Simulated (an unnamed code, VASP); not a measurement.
## ZrS2 (1T-ZrS2 monolayer): VASP beside the unnamed code

Aim: how closely do two programs agree when they are given the same cell, functional and k mesh?

Program: the unnamed code. Level of theory: plane waves, with VASP 6.6.1 beside it; band structure at PBE with D3(BJ), band structure at PBE with D3(BJ), spin-orbit coupling and single point at PBE with D3(BJ). Results are calculated unless marked as measured.

## (1) Set-up

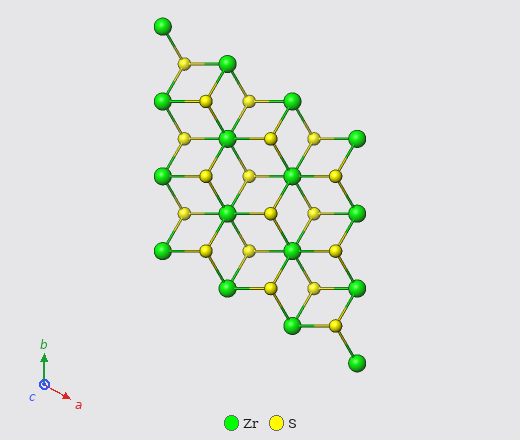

Start, viewed from above; zirconium green, sulfur yellow. 3×3×1 cells are drawn. Some periodic images of atoms are drawn too.

The cell holds 3 atoms: 1 Zr and 2 S. Its edges and angles: a = 3.642 Å, b = 3.642 Å, c = 22.000 Å, α = 90.0°, β = 90.0°, γ = 120.0°. Vacuum lies along c.

## (2) VASP: band structure, PBE with D3(BJ)

The same path points are solved in both programs, so levels can be compared one by one.

Lines of VASP's logs that name or quote its potential files are left out.

INCAR reads:

```
SYSTEM = ZrS2
PREC = Normal
ENCUT = 350
EDIFF = 1E-06
NELM = 120
ISMEAR = 0
SIGMA = 0.03
LREAL = .FALSE.
ALGO = Fast
GGA = PE
IVDW = 12
NBANDS = 18
LASPH = .TRUE.
LORBIT = 11
LWAVE = .FALSE.
LCHARG = .TRUE.
IDIPOL = 3
LDIPOL = .TRUE.
DIPOL = 0.5 0.5 0.5
LVHAR = .TRUE.
LVACPOTAV = .TRUE.
NEDOS = 1500
LELF = .TRUE.
```

POSCAR reads:

```
ZrS2
1.0
    3.6424902635      0.0000000000      0.0000000000
   -1.8212451317      3.1544891012      0.0000000000
    0.0000000000      0.0000000000     22.0000000000
Zr S
1 2
Direct
    0.0000000000      0.0000000000      0.5000000000
    0.3333333333      0.6666666667      0.4335309668
    0.6666666667      0.3333333333      0.5664690332
```

KPOINTS reads:

```
Automatic mesh
0
Gamma
9 9 1
0 0 0
```

KPOINTS_OPT reads:

```
Line mode
14
Line-mode
Reciprocal
  0.00000000   0.00000000   0.00000000 GAMMA
  0.50000000   0.00000000   0.00000000 M

  0.50000000   0.00000000   0.00000000 M
  0.33333333   0.33333333   0.00000000 K

  0.33333333   0.33333333   0.00000000 K
  0.00000000   0.00000000   0.00000000 GAMMA
```

The projector-augmented-wave data sets are Zr_sv and S (PBE family, release 64).

On the command line:

```sh
> mpirun -np 4 vasp_std
```

Numbers of over 12 decimals in the logs are rounded to 6 here.

Output:

```text
[banner, memory and clock lines left out]
running    4 mpi-ranks, on    1 nodes
 distrk:  each k-point on    4 cores,    1 groups
 distr:  one band on    1 cores,    4 groups

 POSCAR found type information on POSCAR ZrS
 POSCAR found :  2 types and       3 ions
 LDA part: xc-table for (Slater+PW92), standard interpolation
|                                                                             |
|           W    W    AA    RRRRR   N    N  II  N    N   GGGG   !!!           |
|           W    W   A  A   R    R  NN   N  II  NN   N  G    G  !!!           |
|           W    W  A    A  R    R  N N  N  II  N N  N  G       !!!           |
|           W WW W  AAAAAA  RRRRR   N  N N  II  N  N N  G  GGG   !            |
|           WW  WW  A    A  R   R   N   NN  II  N   NN  G    G                |
|           W    W  A    A  R    R  N    N  II  N    N   GGGG   !!!           |
|                                                                             |
|     The number of bands has been changed from the values supplied in        |
|     The orbitals not found in the WAVECAR file will be initialized with     |
|     random numbers, which is usually adequate. For correlated               |
|     calculations, however, you should redo the groundstate calculation.     |
|     I found NBANDS = 18. Now, NBANDS = 20.                                  |
|                                                                             |

 POSCAR, INCAR and KPOINTS ok, starting setup
 FFT: planning ... GRIDC
 FFT: planning ... GRID_SOFT
 FFT: planning ... GRID
 WAVECAR not read
 entering main loop
       N       E                     dE             d eps       ncg     rms          rms(c)
DAV:   1     0.123444195075E+03    0.12344E+03   -0.91256E+03   624   0.675E+02
DAV:   2    -0.882625774742E+01   -0.13227E+03   -0.12894E+03   644   0.187E+02
DAV:   3    -0.232479491195E+02   -0.14422E+02   -0.14365E+02   860   0.511E+01
DAV:   4    -0.235306757362E+02   -0.28273E+00   -0.28193E+00   668   0.748E+00
DAV:   5    -0.235435345378E+02   -0.12859E-01   -0.12853E-01   768   0.126E+00    0.162E+01
RMM:   6    -0.214490643511E+02    0.20945E+01   -0.36335E+00   574   0.928E+00    0.790E+00
RMM:   7    -0.214137195519E+02    0.35345E-01   -0.12798E+00   653   0.487E+00    0.331E+00
RMM:   8    -0.214261439890E+02   -0.12424E-01   -0.27066E-01   687   0.282E+00    0.645E-01
RMM:   9    -0.214206943434E+02    0.54496E-02   -0.11064E-01   741   0.148E+00    0.570E-01
RMM:  10    -0.214180970194E+02    0.25973E-02   -0.29624E-02   712   0.860E-01    0.256E-01
RMM:  11    -0.214205670424E+02   -0.24700E-02   -0.16044E-02   772   0.540E-01    0.407E-01
RMM:  12    -0.214192233948E+02    0.13436E-02   -0.71130E-03   701   0.467E-01    0.247E-02
RMM:  13    -0.214196438400E+02   -0.42045E-03   -0.30288E-03   810   0.236E-01    0.360E-02
RMM:  14    -0.214201516419E+02   -0.50780E-03   -0.12148E-03   806   0.132E-01    0.492E-02
RMM:  15    -0.214202485570E+02   -0.96915E-04   -0.51231E-04   858   0.728E-02    0.309E-02
RMM:  16    -0.214202906241E+02   -0.42067E-04   -0.20133E-04   827   0.464E-02    0.321E-02
RMM:  17    -0.214202979481E+02   -0.73240E-05   -0.90406E-05   733   0.297E-02    0.377E-02
RMM:  18    -0.214204529288E+02   -0.15498E-03   -0.37776E-05   755   0.256E-02    0.962E-03
RMM:  19    -0.214204935084E+02   -0.40580E-04   -0.19651E-05   773   0.204E-02    0.163E-02
RMM:  20    -0.214205089347E+02   -0.15426E-04   -0.10198E-05   647   0.123E-02    0.768E-03
RMM:  21    -0.214205279948E+02   -0.19060E-04   -0.53241E-06   608   0.983E-03    0.466E-03
RMM:  22    -0.214205317935E+02   -0.37987E-05   -0.18751E-06   520   0.620E-03    0.294E-03
WARNING in EDDRMM: call to ZHEGV failed, returncode =   6  3      2
RMM:  23    -0.214205338059E+02   -0.20124E-05   -0.19235E-06   491   0.529E-03    0.160E-03
RMM:  24    -0.214205342283E+02   -0.42243E-06   -0.88245E-07   445   0.410E-03
|                                                                             |
|           W    W    AA    RRRRR   N    N  II  N    N   GGGG   !!!           |
|           W    W   A  A   R    R  NN   N  II  NN   N  G    G  !!!           |
|           W    W  A    A  R    R  N N  N  II  N N  N  G       !!!           |
|           W WW W  AAAAAA  RRRRR   N  N N  II  N  N N  G  GGG   !            |
|           WW  WW  A    A  R   R   N   NN  II  N   NN  G    G                |
|           W    W  A    A  R    R  N    N  II  N    N   GGGG   !!!           |
|                                                                             |
|     Did not find any points to average over, which means that no vacuum     |
|     field-free region was found. Please increase the size of  your cell     |
|     in the dimension of the dipole correction to obtain accurate            |
|     workfunction values.                                                    |
|                                                                             |

   1 F= -.22159943E+02 E0= -.22159943E+02  d E =-.901365E-12
 Start KPOINTS_OPT (optional k-point list driver)
k-point batch [1-12\42]
       N       E                     dE             ncg
DAV:   1    -0.321722151275E+04   -0.60849E+04      632
DAV:   2    -0.475186924554E+04   -0.15346E+04      652
DAV:   3    -0.493913464582E+04   -0.18727E+03      844
DAV:   4    -0.494289802084E+04   -0.37634E+01      668
DAV:   5    -0.494304673229E+04   -0.14871E+00      752
DAV:   6    -0.494304858292E+04   -0.18506E-02      668
DAV:   7    -0.494304864821E+04   -0.65294E-04      756
DAV:   8    -0.494304864885E+04   -0.64378E-06      616
[...]
k-point batch [37-42\42]
       N       E                     dE             ncg
DAV:   1     0.161442033584E+04   -0.19372E+04      288
DAV:   2     0.717302376387E+03   -0.89712E+03      340
DAV:   3     0.612641606565E+03   -0.10466E+03      408
DAV:   4     0.609919532473E+03   -0.27221E+01      328
DAV:   5     0.609806297544E+03   -0.11323E+00      364
DAV:   6     0.609805165171E+03   -0.11324E-02      344
DAV:   7     0.609805130013E+03   -0.35159E-04      380
DAV:   8     0.609805129433E+03   -0.57969E-06      344
```

OUTCAR, selected parts (step 2):

```text
ion  position               nearest neighbor table
   1  0.000  0.000  0.500-   2 2.56   3 2.56   2 2.56   3 2.56   3 2.56   2 2.56
   2  0.333  0.667  0.434-   1 2.56   1 2.56   1 2.56
   3  0.667  0.333  0.566-   1 2.56   1 2.56   1 2.56

  LATTYP: Found a hexagonal cell.
 ALAT       =     3.6424902635
 C/A-ratio  =     6.0398239689

 Subroutine GETGRP returns: Found 12 space group operations
 (whereof 12 operations were pure point group operations)

The static configuration has the point symmetry D_3d.

 Found     12 irreducible k-points:

   k-points           NKPTS =     12   k-points in BZ     NKDIM =     12   number of bands    NBANDS=     20

   dimension x,y,z NGX =    18 NGY =   18 NGZ =  108
   dimension x,y,z NGXF=    36 NGYF=   36 NGZF=  216

   ENCUT  =  350.0 eV  25.72 Ry    5.07 a.u.   5.56  5.56 33.56*2*pi/ulx,y,z

   NELECT =      24.0000    total number of electrons

 k-points in reciprocal lattice and weights: Automatic mesh
   0.00000000  0.00000000  0.00000000       0.012
   0.11111111 -0.00000000  0.00000000       0.074
   0.22222222  0.00000000  0.00000000       0.074
   0.33333333 -0.00000000  0.00000000       0.074
   0.44444444  0.00000000  0.00000000       0.074
   0.11111111  0.11111111  0.00000000       0.074
   0.22222222  0.11111111  0.00000000       0.148
   0.33333333  0.11111111  0.00000000       0.148
   0.44444444  0.11111111  0.00000000       0.074
   0.22222222  0.22222222  0.00000000       0.074
   0.33333333  0.22222222  0.00000000       0.148
   0.33333333  0.33333333  0.00000000       0.025

 dipolmoment           0.000000      0.000000      0.000000 electrons x Angstroem

 average (electrostatic) potential at core
       1 -87.2626       2 -93.7850       3 -93.7850

 E-fermi :  -3.3076

 k-point     1 :       0.0000    0.0000    0.0000
  band No.  band energies     occupation
    ...
      8      -6.0509      2.00000
      9      -6.0509      2.00000
     10      -4.3454      2.00000
     11      -3.4416      2.00000
     12      -3.4416      2.00000
     13      -1.7593      0.00000
     14      -1.7593      0.00000
     15      -0.8919      0.00000
     16       1.7772      0.00000
     17       1.7774      0.00000
    ...

 k-point     2 :       0.1111   -0.0000    0.0000
  band No.  band energies     occupation
    ...
      8      -6.3090      2.00000
      9      -5.9775      2.00000
     10      -4.2168      2.00000
     11      -4.0675      2.00000
     12      -3.7697      2.00000
     13      -1.6939      0.00000
     14      -1.3525      0.00000
     15      -0.7104      0.00000
     16       1.2616      0.00000
     17       1.7077      0.00000
    ...

 k-point     3 :       0.2222    0.0000    0.0000
  band No.  band energies     occupation
    ...
      8      -6.5383      2.00000
      9      -5.8349      2.00000
     10      -5.4789      2.00000
     11      -4.2200      2.00000
     12      -3.9032      2.00000
     13      -1.9016      0.00000
     14      -0.7093      0.00000
     15      -0.3168      0.00000
     16       1.0567      0.00000
     17       1.6959      0.00000
    ...

 Edisp (eV)   -0.73941

  Total       0.00484     0.00484    -0.11092     0.00000    -0.00000    -0.00000
  in kB       0.03069     0.03069    -0.70305     0.00000    -0.00000    -0.00000
  external pressure =       -0.21 kB  Pullay stress =        0.00 kB

  energy-cutoff  :      350.00
  volume of cell :      252.78
      direct lattice vectors                 reciprocal lattice vectors
     3.642490264  0.000000000  0.000000000     0.274537453  0.158504272  0.000000000
    -1.821245132  3.154489101  0.000000000     0.000000000  0.317008545  0.000000000
     0.000000000  0.000000000 22.000000000     0.000000000  0.000000000  0.045454545

 POSITION                                       TOTAL-FORCE (eV/Angst)
 -----------------------------------------------------------------------------------
      0.00000      0.00000     11.00000        -0.000000      0.000000      0.000000
     -0.00000      2.10299      9.53768        -0.000000      0.000000     -0.004432
      1.82125      1.05150     12.46232         0.000000     -0.000000      0.004432
 -----------------------------------------------------------------------------------
    total drift:                                0.000000      0.000000      0.000000

  FREE ENERGIE OF THE ION-ELECTRON SYSTEM (eV)
  ---------------------------------------------------
  free  energy   TOTEN  =       -22.1599425159 eV

  energy  without entropy=      -22.1599425159  energy(sigma->0) =      -22.15994252

 vacuum level on the upper side and lower side of the slab         2.938         2.938

 total charge
# of ion       s       p       d       tot
------------------------------------------
    1        2.172   6.025   1.443   9.640
    2        1.345   2.414   0.000   3.759
    3        1.345   2.414   0.000   3.759
--------------------------------------------------
tot          4.862  10.854   1.443  17.158

[... 3 further parts left out ...]
```

[end of part 1 of 3]

[Lines on the potential files, build, host, timing and source positions are cut from VASP's logs without a mark.]

[Logs are printed without paths, hosts, clocks, repeated set-up lines and the standing remarks that a program may print on its own settings, such as how far it seeks lower states.]

[Hosts, paths, dates, database ids (printed as entryN), source tags and the programs' standing remarks are cut or masked in the printed files.]
